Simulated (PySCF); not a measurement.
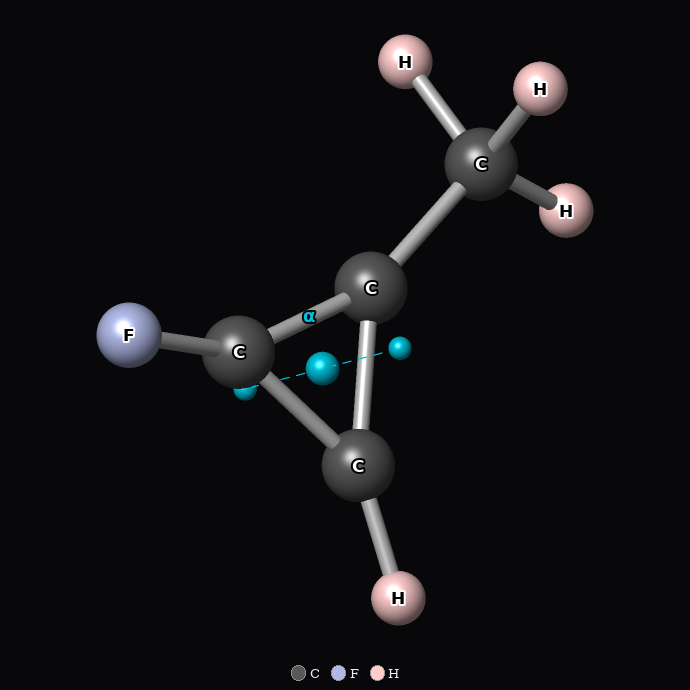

The small points mark where nucleus-independent chemical shifts (NICS) were computed: at the centre of each lettered ring and 1 Å above and below it. Charge +1, singlet. Geometry: a frame of a GFN2-xTB molecular-dynamics simulation, not a minimum. Properties computed with GIAO PBE0/pcSseg-1 NMR shielding, non-relativistic, gas phase (PySCF 2.14.0).

Give NICS(0), NICS(1) and the out-of-plane component NICS(1)zz for each ring (means of the two sides).

```json
{"ring": "α", "members": "C3", "NICS(0)": "−26.3", "NICS(1)": "−11.8", "NICS(1)zz": "−18.2"}
```

Values in ppm.

Run time: the PBE0/pcSseg-1 NMR shielding run behind this (9 atoms in its input) took 4.3 s (wall time) on one thread (processor not recorded).
